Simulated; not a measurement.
## Ge wire along [111], 62 atoms a period, H-terminated: bands by functional

What gap, if any, does the Ge wire along [111], 62 atoms a period, H-terminated have, and how does it change with the functional?

Calculated with an electronic-structure code; DFT PBE, plane waves, PAW; relaxation of a wire's period; PAW set soft_1, in the first sound run; inputs show where later runs differ.

**1. The structure**

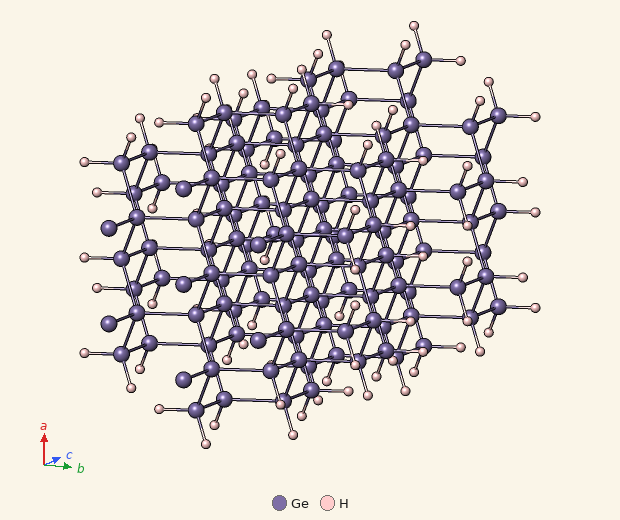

The starting structure, seen at a slant to the c axis (germanium purple, hydrogen pink). 1×1×2 cells are drawn. Some periodic images of atoms are drawn too.

The cell holds 104 atoms: 62 Ge and 42 H. Cell: a = 21.566 Å, b = 21.499 Å, c = 9.977 Å, α = 90.0°, β = 90.0°, γ = 90.0°. Vacuum lies along a and b. The structure's axis is c.

**2. Relaxing the period**

Band widths follow the bond lengths, so the wire is relaxed first. The atoms and the third cell vector are free; the box across stays fixed as vacuum. A Fermi-Dirac smearing is set since the result may be a metal. The pressure printed is a third of the stress's trace over the whole box, vacuum included; only the stress along the axis is relaxed.

The input, input.yaml:

```yaml
crystal:
  lattice:
    - [21.566, 0.0, 0.0]
    - [0.0, 21.499, 0.0]
    - [0.0, 0.0, 9.9766126516]
  atoms:
    - { symbol: Ge, position: [0.311147278, 0.500002674, 0.0] }
    - { symbol: Ge, position: [0.405576821, 0.664069153, 0.0] }
    - { symbol: Ge, position: [0.500006364, 0.500002674, 0.0] }
    - { symbol: Ge, position: [0.594435908, 0.664069153, 0.0] }
    - { symbol: Ge, position: [0.311147278, 0.500002674, 0.25] }
    - { symbol: Ge, position: [0.405576821, 0.335936195, 0.25] }
    - { symbol: Ge, position: [0.405576821, 0.664069153, 0.25] }
    - { symbol: Ge, position: [0.500006364, 0.500002674, 0.25] }
    - { symbol: Ge, position: [0.594435908, 0.335936195, 0.25] }
    - { symbol: Ge, position: [0.594435908, 0.664069153, 0.25] }
    - { symbol: Ge, position: [0.688865451, 0.500002674, 0.25] }
    - { symbol: H, position: [0.157655569, 0.479519674, 0.281211434] }
    - { symbol: H, position: [0.216717735, 0.376902196, 0.281211434] }
    - { symbol: H, position: [0.252085112, 0.315453195, 0.281211434] }
    - { symbol: H, position: [0.252085112, 0.643586153, 0.281211434] }
    - { symbol: H, position: [0.311147278, 0.212835717, 0.281211434] }
    - { symbol: H, position: [0.346514655, 0.807652631, 0.281211434] }
    - { symbol: H, position: [0.464638987, 0.807652631, 0.281211434] }
    - { symbol: H, position: [0.500006364, 0.212835717, 0.281211434] }
    - { symbol: H, position: [0.535373742, 0.807652631, 0.281211434] }
    - { symbol: H, position: [0.653498073, 0.807652631, 0.281211434] }
    - { symbol: H, position: [0.688865451, 0.212835717, 0.281211434] }
    - { symbol: H, position: [0.747927617, 0.315453195, 0.281211434] }
    - { symbol: H, position: [0.747927617, 0.643586153, 0.281211434] }
    - { symbol: H, position: [0.783294994, 0.376902196, 0.281211434] }
    - { symbol: H, position: [0.84235716, 0.479519674, 0.281211434] }
    - { symbol: Ge, position: [0.216717735, 0.445313848, 0.333333333] }
    - { symbol: Ge, position: [0.311147278, 0.281247369, 0.333333333] }
    - { symbol: Ge, position: [0.311147278, 0.609380327, 0.333333333] }
    - { symbol: Ge, position: [0.405576821, 0.445313848, 0.333333333] }
[... 68 atom lines left out ...]
    - { symbol: H, position: [0.747927617, 0.356419195, 0.968788566] }
    - { symbol: H, position: [0.783294994, 0.623103152, 0.968788566] }
    - { symbol: H, position: [0.84235716, 0.520485674, 0.968788566] }
    - { symbol: Ge, position: [0.405576821, 0.335936195, 0.0] }
    - { symbol: Ge, position: [0.594435908, 0.335936195, 0.0] }
    - { symbol: Ge, position: [0.688865451, 0.500002674, 0.0] }
kpoints:
  mp_grid: { grid: [1, 1, 9] }
scf:
  occupations: { method: fermi_dirac, width: 0.05 }
hamiltonian:
  xc: pbe
  pseudopotentials: { kind: paw, paw: { folder: soft_1 } }
relax:
  cell: { fix: [a, b, alpha, beta, gamma] }
  max_steps: 45
  f_tol: 0.03
```

Command:

```bash
$ dft run input.yaml --threads 16 --pin off --max-ram 61440MiB --backend cuda --events-out ev --progress --plain --runs-dir out --max-vram 78GiB
```

Numbers of over 12 decimals in the logs are rounded to 6 here.

The program printed:

```text
Engine: dft, aarch64-unknown-linux-gnu
Pseudopotentials: kind: paw
Pseudopotential: Ge, paw, valence charge 14, recommended cutoff 420 eV (normal), soft_1/Ge.paw
Pseudopotential: H, paw, valence charge 1, recommended cutoff 420 eV (normal), soft_1/H.paw
Functional definition: PBE
  parameter kappa = 0.804
  parameter beta = 0.066725
  exchange = pbe_x(kappa = kappa, mu = beta*pi^2/3)
  correlation = pbe_c(beta = beta)
[...]
Crystal: 104 atoms, lattice volume = 4625.631 Å³
Basis set: ecut = 420 eV, 90391 PW (Γ), exchange–correlation on 300×288×144 points (8 copies of the dense FFT grid, shifted against one another)
Bands: 559, of which v1, the nominal top of the filled ones, is band 455 counted from 1 (454 counted from 0)
Symmetry: 4 space group operations
Space group: P2/m (ITA 10), of the structure as read, at distance tolerance 1.7e-4 Å
k-points: 5 of 9
Non-local potential: Ge, projectors of the file, l = 0: 2, l = 1: 2, l = 2: 3, l = 3: 1
Non-local potential: H, projectors of the file, l = 0: 2, l = 1: 1
PAW form: soft (Blöchl's): semilocal exchange-correlation on the pseudo side does not see the compensation charge
PAW one-centre angular grid: Ge, 590 points (default); XC on 64 Gauss nodes
PAW one-centre angular grid: H, 110 points (default); XC on 64 Gauss nodes
Initial density: superposition of atomic densities (neutral atoms: chi_scale 0, normalization atom)
Initial wavefunctions: pseudopotential atomic-orbital guess
[...]
Functional: x = pbe(κ = 0.804, μ = 0.219515), c = pbe(β = 0.066725)
SCF iter   1: F=—  HF=-266955.861115 eV  |F-HF|=—  |Δ(HF+E_count)|=         —  Δρ=3.26e-2  dr2=4.12e1  ethr=3.10e-3  ⟨swp⟩=6.2  Hψ=10576  notcnv=0  defer=174
preconditioner: auto → Resta (q_TF=auto, 2.081 Å⁻¹)  ε∞=1.6  [insulator: Δε(μ)=1.298 eV  Ē_g=21.782 eV  σ=0.050 eV  W_gap=1.00  n_scr=702 (ndim 8)  ℏωp=16.5 eV  f_vac=0.559  D(μ)=0.00/eV (n_scr^D=0)  ε∞_Penn≈1.6  vacuum switching on, ρ_ref=3.4e-2 e/Å³]
SCF iter   2: F=—  HF=-266947.380010 eV  |F-HF|=—  |Δ(HF+E_count)|=    8.48e0  Δρ=1.45e-2  dr2=9.91e0  ethr=3.10e-3  ⟨swp⟩=3.0  Hψ=3793  notcnv=0  defer=440
[...]
SCF iter  12: F=-266945.358599 eV  HF=-266945.358599 eV  |F-HF|=8.50e-9  |Δ(HF+E_count)|=   7.98e-8  Δρ=9.16e-7  dr2=3.18e-8  ethr=1.10e-11  ⟨swp⟩=3.0  Hψ=8058  notcnv=0
SCF 1 converged in 12 iterations: F = -266945.358599 eV  dr2 = 3.18e-8
  greatest PAW one-centre occupation: 0.998 electrons in one spin orbital (limit 2), on the Ge atom at site 77 (counted from 0), in its partial waves of l = 2
relax step   1: F+E_penalty+E_count = -266945.35859913 eV  Δ(F+E_penalty+E_count) = +0.000e0 eV  max|allowed force component| = 3.972e-1 eV/Å  Δτ_max = 0.0000 Å  P = -0.356 GPa  Ω = 4625.631 Å³  fix = [a, b, alpha, beta, gamma]  reactions: a -0.333, b -0.333 GPa; alpha -0.000 GPa/rad  (12 SCF iters, dr2 threshold 1.00e-7 eV, accepted)
[...]
Crystal: 104 atoms, lattice volume = 4613.849 Å³
Basis set: ecut = 420 eV, 90163 PW (Γ), exchange–correlation on 300×288×144 points (8 copies of the dense FFT grid, shifted against one another)
[...]
iter 1 solved again at ethr=1.68e-4 eV; its pass at ethr=3.10e-3 eV (dr2=1.53e0 eV) is discarded
SCF iter   1: F=—  HF=-266946.304318 eV  |F-HF|=—  |Δ(HF+E_count)|=         —  Δρ=8.10e-3  dr2=1.54e0  ethr=1.68e-4  ⟨swp⟩=8.6  Hψ=11521  notcnv=0  defer=2
preconditioner: auto → Resta (q_TF=auto, 2.082 Å⁻¹)  ε∞=1.6  [insulator: Δε(μ)=1.464 eV  Ē_g=21.803 eV  σ=0.050 eV  W_gap=1.00  n_scr=702 (ndim 8)  ℏωp=16.5 eV  f_vac=0.593  D(μ)=0.00/eV (n_scr^D=0)  ε∞_Penn≈1.6  vacuum switching on, ρ_ref=3.4e-2 e/Å³]
SCF iter   2: F=—  HF=-266946.111386 eV  |F-HF|=—  |Δ(HF+E_count)|=   1.93e-1  Δρ=3.83e-3  dr2=3.66e-1  ethr=1.68e-4  ⟨swp⟩=3.6  Hψ=3924  notcnv=0  defer=255
[...]
SCF iter   8: F=-266946.085546 eV  HF=-266946.085546 eV  |F-HF|=2.54e-7  |Δ(HF+E_count)|=   1.60e-6  Δρ=5.30e-6  dr2=1.24e-6  ethr=1.08e-9  ⟨swp⟩=4.0  Hψ=7799  notcnv=0
SCF 2 converged in 8 iterations: F = -266946.085546 eV  dr2 = 1.24e-6
  greatest PAW one-centre occupation: 0.998 electrons in one spin orbital (limit 2), on the Ge atom at site 81 (counted from 0), in its partial waves of l = 2
relax step   2: F+E_penalty+E_count = -266946.08554642 eV  Δ(F+E_penalty+E_count) = -7.269e-1 eV  max|allowed force component| = 2.941e-1 eV/Å  Δτ_max = 0.1988 Å  P = -0.111 GPa  Ω = 4613.849 Å³  energy of the carried Pulay correction = +1.731e-3 eV  fix = [a, b, alpha, beta, gamma]  reactions: a -0.130, b -0.130 GPa; alpha -0.000 GPa/rad  (8 SCF iters, dr2 threshold 9.86e-6 eV, accepted)
[...]
relax step   3: F+E_penalty+E_count = -266946.25790318 eV  Δ(F+E_penalty+E_count) = -1.724e-1 eV  max|allowed force component| = 1.286e-1 eV/Å  Δτ_max = 0.0622 Å  P = -0.028 GPa  Ω = 4610.359 Å³  energy of the carried Pulay correction = +2.244e-3 eV  fix = [a, b, alpha, beta, gamma]  reactions: a -0.038, b -0.039 GPa; alpha +0.000 GPa/rad  (7 SCF iters, dr2 threshold 5.41e-6 eV, accepted)
[...]
relax step   4: F+E_penalty+E_count = -266946.40797164 eV  Δ(F+E_penalty+E_count) = -1.501e-1 eV  max|allowed force component| = 1.219e-1 eV/Å  Δτ_max = 0.1357 Å  P = -0.005 GPa  Ω = 4609.900 Å³  energy of the carried Pulay correction = +2.312e-3 eV  fix = [a, b, alpha, beta, gamma]  reactions: a -0.023, b -0.024 GPa; alpha +0.000 GPa/rad  (8 SCF iters, dr2 threshold 1.03e-6 eV, accepted)
[...]
relax step   5: F+E_penalty+E_count = -266946.46085669 eV  Δ(F+E_penalty+E_count) = -5.289e-2 eV  max|allowed force component| = 4.964e-2 eV/Å  Δτ_max = 0.0811 Å  P = +0.015 GPa  Ω = 4616.506 Å³  energy of the carried Pulay correction = +1.340e-3 eV  fix = [a, b, alpha, beta, gamma]  reactions: a +0.024, b +0.023 GPa; alpha -0.000 GPa/rad  (8 SCF iters, dr2 threshold 9.29e-7 eV, accepted)
[...]
relax step   6: F+E_penalty+E_count = -266946.47035891 eV  Δ(F+E_penalty+E_count) = -9.502e-3 eV  max|allowed force component| = 1.679e-2 eV/Å  Δτ_max = 0.0329 Å  P = -0.004 GPa  Ω = 4614.032 Å³  energy of the carried Pulay correction = +1.704e-3 eV  fix = [a, b, alpha, beta, gamma]  reactions: a -0.006, b -0.006 GPa; alpha -0.000 GPa/rad  (8 SCF iters, dr2 threshold 1.54e-7 eV, accepted)
[...]
relax step   7: F+E_penalty+E_count = -266946.46843671 eV  Δ(F+E_penalty+E_count) = +1.922e-3 eV  max|allowed force component| = 1.676e-2 eV/Å  Δτ_max = 0.0000 Å  P = -0.004 GPa  Ω = 4614.032 Å³  fix = [a, b, alpha, beta, gamma]  reactions: a -0.006, b -0.006 GPa; alpha -0.000 GPa/rad  stress off target by 2.74e-4 GPa on what of the cell is left free  SCF on the basis re-selected at this cell (its energy is not comparable with the rows above)  (7 SCF iters)
[...]
- { symbol: Ge, position: [0.594345, 0.770728, 0.581009] }
    - { symbol: Ge, position: [0.686554, 0.282675, 0.581012] }
    - { symbol: Ge, position: [0.688304, 0.609059, 0.585611] }
    - { symbol: Ge, position: [0.780895, 0.446597, 0.581011] }
    - { symbol: H, position: [0.160399, 0.587593, 0.615909] }
    - { symbol: H, position: [0.254571, 0.751221, 0.615906] }
    - { symbol: H, position: [0.405824, 0.161177, 0.615906] }
    - { symbol: H, position: [0.594176, 0.161177, 0.615906] }
    - { symbol: H, position: [0.745429, 0.751221, 0.615906] }
    - { symbol: H, position: [0.839601, 0.587593, 0.615909] }
    - { symbol: H, position: [0.160399, 0.412407, 0.634091] }
    - { symbol: H, position: [0.254571, 0.248779, 0.634094] }
    - { symbol: H, position: [0.405824, 0.838823, 0.634094] }
    - { symbol: H, position: [0.594176, 0.838823, 0.634094] }
    - { symbol: H, position: [0.745429, 0.248779, 0.634094] }
    - { symbol: H, position: [0.839601, 0.412407, 0.634091] }
    - { symbol: Ge, position: [0.219105, 0.553403, 0.668989] }
    - { symbol: Ge, position: [0.313446, 0.717325, 0.668988] }
    - { symbol: Ge, position: [0.311696, 0.390941, 0.664389] }
    - { symbol: Ge, position: [0.405655, 0.229272, 0.668991] }
    - { symbol: Ge, position: [0.405807, 0.554553, 0.666661] }
    - { symbol: Ge, position: [0.5, 0.390894, 0.666661] }
    - { symbol: Ge, position: [0.5, 0.718117, 0.664387] }
    - { symbol: Ge, position: [0.594345, 0.229272, 0.668991] }
    - { symbol: Ge, position: [0.594193, 0.554553, 0.666661] }
    - { symbol: Ge, position: [0.686554, 0.717325, 0.668988] }
    - { symbol: Ge, position: [0.688304, 0.390941, 0.664389] }
    - { symbol: Ge, position: [0.780895, 0.553403, 0.668989] }
    - { symbol: Ge, position: [0.215028, 0.546987, 0.914958] }
    - { symbol: Ge, position: [0.316947, 0.724071, 0.914958] }
    - { symbol: Ge, position: [0.313836, 0.392182, 0.914035] }
    - { symbol: Ge, position: [0.398077, 0.228939, 0.914961] }
    - { symbol: Ge, position: [0.405372, 0.554805, 0.916811] }
    - { symbol: Ge, position: [0.5, 0.390391, 0.916811] }
    - { symbol: Ge, position: [0.5, 0.715635, 0.914033] }
    - { symbol: Ge, position: [0.601923, 0.228939, 0.914961] }
    - { symbol: Ge, position: [0.594628, 0.554805, 0.916811] }
    - { symbol: Ge, position: [0.683053, 0.724071, 0.914958] }
    - { symbol: Ge, position: [0.686164, 0.392182, 0.914035] }
    - { symbol: Ge, position: [0.784972, 0.546987, 0.914958] }
    - { symbol: H, position: [0.160549, 0.503608, 0.954235] }
    - { symbol: H, position: [0.202759, 0.611210, 0.979779] }
    - { symbol: H, position: [0.255366, 0.702619, 0.979781] }
    - { symbol: H, position: [0.254771, 0.357978, 0.965857] }
    - { symbol: H, position: [0.327158, 0.793088, 0.954239] }
    - { symbol: H, position: [0.333386, 0.203306, 0.954240] }
    - { symbol: H, position: [0.447387, 0.186170, 0.979788] }
    - { symbol: H, position: [0.5, 0.784047, 0.965860] }
    - { symbol: H, position: [0.552613, 0.186170, 0.979788] }
    - { symbol: H, position: [0.666614, 0.203306, 0.954240] }
    - { symbol: H, position: [0.672842, 0.793088, 0.954239] }
    - { symbol: H, position: [0.744634, 0.702619, 0.979781] }
    - { symbol: H, position: [0.745229, 0.357978, 0.965857] }
    - { symbol: H, position: [0.797241, 0.611210, 0.979779] }
    - { symbol: H, position: [0.839451, 0.503608, 0.954235] }
    - { symbol: Ge, position: [0.405831, 0.336278, 7.295099139921855e-5] }
    - { symbol: Ge, position: [0.594169, 0.336278, 7.295099139921854e-5] }
    - { symbol: Ge, position: [0.688428, 0.500052, 7.329401177207726e-5] }
```

Run time: 22 s. Hardware: 1 × NVIDIA GB200 with 16 threads of Arm Neoverse V2, shared host; peak memory 2.3 GiB; 89 s of CPU time.

Relaxation path:

| step | energy less that of the first step (eV) | largest force component (eV/Å) | pressure (GPa) | volume (Å³) |
| --- | --- | --- | --- | --- |
| 1 | 0.0000 | 0.3972 | -0.36 | 4625.63 |
| 2 | -0.7269 | 0.2941 | -0.11 | 4613.85 |
| 3 | -0.8993 | 0.1286 | -0.03 | 4610.36 |
| 4 | -1.0494 | 0.1219 | 0.00 | 4609.90 |
| 5 | -1.1023 | 0.0496 | 0.01 | 4616.51 |
| 6 | -1.1118 | 0.0168 | 0.00 | 4614.03 |
| 7 | -1.1098 | 0.0168 | 0.00 | 4614.03 |

Forces are held to the 4 operations that the run works with; a distortion that breaks them can't arise in this run.

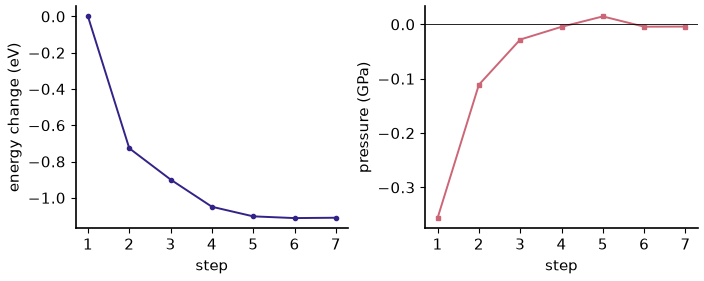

Energy and pressure along the relaxation.

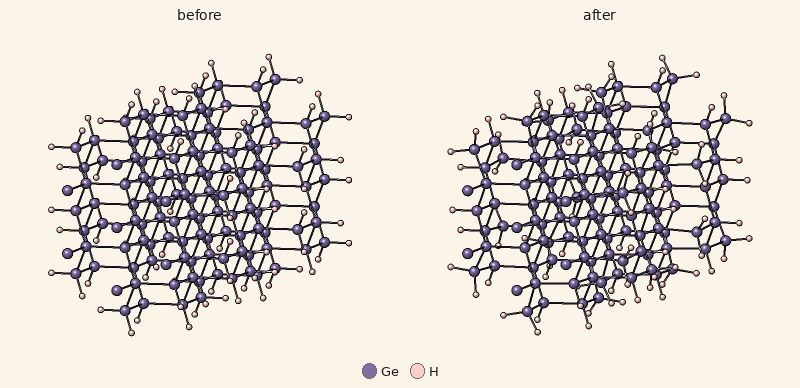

The structure before and after the relaxation, drawn at the same scale.

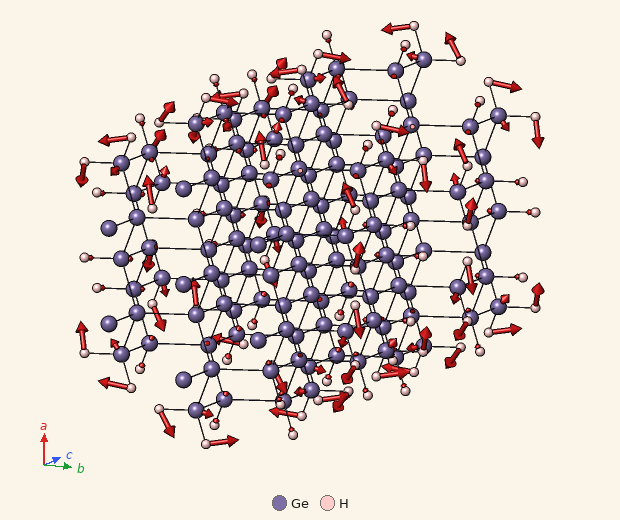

Displacements in the relaxation, exaggerated, measured against the changing cell; the longest in the cell stands for 0.41 Å. 1×1×2 cells are drawn. Some periodic images of atoms are drawn too.

| cell as run | before | after | change |
| --- | --- | --- | --- |
| c (Å) | 9.977 | 9.952 | -0.3 % |

The atoms that moved most (Å, along periodic axes as changes of fractional coordinates times the final cell, across vacuum about the mean position):

| atom | dx | dy | dz | length |
| --- | --- | --- | --- | --- |
| H93 | -0.372 | -0.133 | 0.109 | 0.410 |
| H18 | -0.372 | 0.133 | -0.109 | 0.410 |
| H95 | 0.372 | -0.133 | 0.109 | 0.410 |
| H20 | 0.372 | 0.133 | -0.109 | 0.410 |
| H23 | -0.071 | -0.388 | -0.109 | 0.410 |
| H14 | 0.071 | -0.388 | -0.109 | 0.410 |
| H98 | -0.071 | 0.388 | 0.109 | 0.410 |
| H89 | 0.071 | 0.388 | 0.109 | 0.410 |

Numbers from this step:

| Item | Value |
| --- | --- |
| cell length along the wire | 9.952 Å |

The cell's length comes to 9.952 Å with spin left out.

[end of part 1 of 2]

[Logs are printed without paths, hosts, clocks, repeated set-up lines and the standing remarks that a program may print on its own settings, such as how far it seeks lower states.]

[Hosts, paths, dates, database ids (printed as entryN), source tags and the programs' standing remarks are cut or masked in the printed files.]
